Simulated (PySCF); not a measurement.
**One shape, several levels: C3H7I (2-iodopropane)**

Wanted: a comparison of 3 runs (HF/3-21G, M06-2X/def2-SVP, MP2/STO-3G) of C3H7I (2-iodopropane). 

The calculation is run with PySCF 2.14.0.

**1. The molecule**

C3H7I has 11 atoms, charge 0, and is taken as a singlet. SMILES: `CC(C)I`. The shape is that of a PBE0-D4/def2-TZVP optimisation.

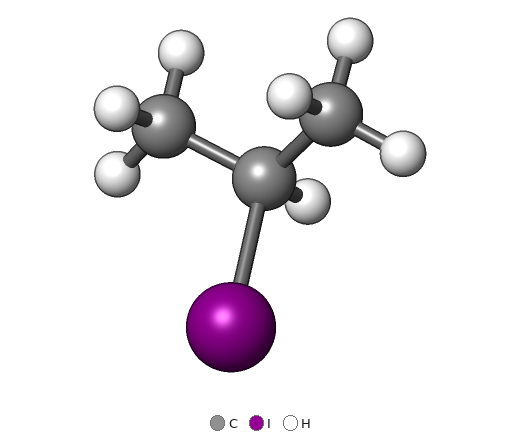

Viewed from a chosen angle; carbon grey, iodine purple, hydrogen white.

**2. Energy and forces at HF/3-21G (run 1)**

Contents of run.py:

```python
from pyscf import gto

mol = gto.M(
    atom=[
    ('C', (0.022950, 0.884770, -0.949160)),
    ('C', (-0.215340, -0.431700, -0.249690)),
    ('C', (0.405800, -0.505470, 1.124320)),
    ('I', (-2.350950, -0.794280, -0.098460)),
    ('H', (-0.431200, 0.907630, -1.939900)),
    ('H', (-0.378250, 1.717390, -0.367580)),
    ('H', (1.101980, 1.039630, -1.062320)),
    ('H', (0.115590, -1.264870, -0.869420)),
    ('H', (0.017250, 0.281280, 1.774320)),
    ('H', (0.222940, -1.467720, 1.602820)),
    ('H', (1.489260, -0.366670, 1.035090)),
],
    verbose=3,
    max_memory=1860,
    spin=0,
    basis='3-21g',
    charge=0,
)

hf = mol.RHF()
hf.conv_tol = 1e-10
hf.kernel()
if not hf.converged:
    hf = hf.newton().run(hf.mo_coeff, hf.mo_occ)

energy = hf.e_tot
print(f'total energy: {energy:.8f} hartree')
grad = hf.nuc_grad_method().kernel()
dip = hf.dip_moment()
pop, q = hf.mulliken_pop()
```

The run is started by

```bash
OMP_NUM_THREADS=1 python run.py
```

The log of the run:

```text
converged SCF energy = -7004.34105506531
total energy: -7004.34105507 hartree
[... 8 lines left out ...]
Dipole moment(X, Y, Z, Debye):  2.38707,  0.51130, -0.09794
[... 84 lines left out ...]
charge of   10H =      0.21245
```

It took 11 s on 1 thread of Intel Xeon at 2.50GHz (Skylake/Cascade Lake), shared host; peak memory 0.14 GiB.

**3. Energy and gradient at M06-2X/def2-SVP (core potential) (run 2)**

Contents of input.py:

```python
from pyscf import gto, dft

mol = gto.M(
    atom='''
C      0.043369     1.671973    -1.793652
C     -0.406934    -0.815795    -0.471846
C      0.766851    -0.955200     2.124657
I     -4.442652    -1.500972    -0.186062
H     -0.814850     1.715172    -3.665880
H     -0.714789     3.245397    -0.694626
H      2.082440     1.964616    -2.007494
H      0.218433    -2.390258    -1.642966
H      0.032598     0.531542     3.352979
H      0.421296    -2.773589     3.028891
H      2.814294    -0.692906     1.956037
''',
    unit='bohr',
    max_memory=1860,
    verbose=4,
    basis='def2-svp',
    spin=0,
    ecp={'I': 'def2-svp'},
)

calc0 = dft.RKS(mol)
calc0.xc = 'm06-2x'
calc0.conv_tol = 1e-10
calc0.grids.level = 5
calc0.kernel()
if not calc0.converged:
    calc0 = calc0.newton().run(calc0.mo_coeff, calc0.mo_occ)

energy = calc0.e_tot
print('E(%s) = %.9f' % ('M06-2X', energy))
grad = calc0.nuc_grad_method().kernel()
dip = calc0.dip_moment()
pop, q = calc0.mulliken_pop()
```

The run is started by

```bash
OMP_NUM_THREADS=1 python input.py
```

The log of the run:

```text
PySCF version 2.14.0

[... 86 lines left out ...]
converged SCF energy = -416.00311997004
[... 13 lines left out ...]
Dipole moment(X, Y, Z, Debye):  2.14769,  0.47309, -0.07937
[... 115 lines left out ...]
charge of   10H =      0.04981
```

Run time: 2.3 min. Hardware: 1 thread of Intel Xeon at 2.50GHz (Skylake/Cascade Lake), shared host; peak memory 1 GiB.

**4. Energy and forces at MP2/STO-3G (run 3)**

Contents of input.py:

```python
from pyscf import gto, scf, mp

molecule = gto.M(
    atom=[
    ('C', (0.022950, 0.884770, -0.949160)),
    ('C', (-0.215340, -0.431700, -0.249690)),
    ('C', (0.405800, -0.505470, 1.124320)),
    ('I', (-2.350950, -0.794280, -0.098460)),
    ('H', (-0.431200, 0.907630, -1.939900)),
    ('H', (-0.378250, 1.717390, -0.367580)),
    ('H', (1.101980, 1.039630, -1.062320)),
    ('H', (0.115590, -1.264870, -0.869420)),
    ('H', (0.017250, 0.281280, 1.774320)),
    ('H', (0.222940, -1.467720, 1.602820)),
    ('H', (1.489260, -0.366670, 1.035090)),
],
    charge=0,
    verbose=4,
    max_memory=1860,
    basis='sto-3g',
)

mf = scf.RHF(molecule)
mf.conv_tol = 1e-10
mf.kernel()
if not mf.converged:
    mf = mf.newton().run(mf.mo_coeff, mf.mo_occ)

pt = mp.MP2(mf, frozen=21).run()
etot = pt.e_tot
print('E = %.10f Eh' % etot)
grad = pt.nuc_grad_method().kernel()
mf.analyze()
```

The run is started by

```bash
OMP_NUM_THREADS=1 python input.py
```

The log of the run:

```text
PySCF version 2.14.0

[... 86 lines left out ...]
Two-electron Coulomb Energy =         3145.707532326859564
[... 11 lines left out ...]
MO #9   energy= -32.5214722048268  occ= 2
[... 9 lines left out ...]
MO #19  energy= -5.14280626425623  occ= 2
[... 9 lines left out ...]
MO #29  energy= -0.792329316224633 occ= 2
[... 9 lines left out ...]
MO #39  energy= -0.264387484332925 occ= 2
[... 9 lines left out ...]
MO #49  energy= 0.782251966858341  occ= 0
[... 63 lines left out ...]
Dipole moment(X, Y, Z, Debye):  2.17935,  0.43856, -0.10837
```

Run time: 10 s. Hardware: 1 thread of Intel Xeon at 2.50GHz (Skylake/Cascade Lake), shared host; peak memory 0.23 GiB.

**5. All runs side by side**

```csv
run,level,core potential,integration grid,energy (Eh),dipole moment (D) of the reference,HOMO energy (eV),LUMO energy (eV),wall time
1,HF/3-21G,–,–,-7004.341055,2.44,-9.44,3.32,11 s
2,M06-2X/def2-SVP (core potential),def2-svp,5,-416.003120,2.20,-8.21,0.28,2.3 min
3,MP2/STO-3G,–,–,-6967.164048,2.23,-7.19,7.92,10 s
```

**6. Outcome**

| quantity | value |
| --- | --- |
| run 3: total energy | -6967.16405 Eh |
| run 3: dipole moment (Hartree–Fock density) | 2.23 D |
| run 3: HOMO energy (Hartree–Fock orbitals) | -7.19 eV |
| run 3: LUMO energy (Hartree–Fock orbitals) | 7.92 eV |
| run 3: HOMO–LUMO gap (Hartree–Fock orbitals) | 15.12 eV |
| run 3: correlation energy (21 core orbitals frozen) | -168.3 mEh |
| run 3: largest force on an atom | 2.495 eV/Å |

What this shows: Some runs of one species differ in core potentials or relativity; totals across that change don't compare. In run 3 the basis is minimal, so the values are rough. In runs 1, 3 relativity is left out where basis or elements ask for it. All runs together took 2.6 min, the longest 2.3 min.
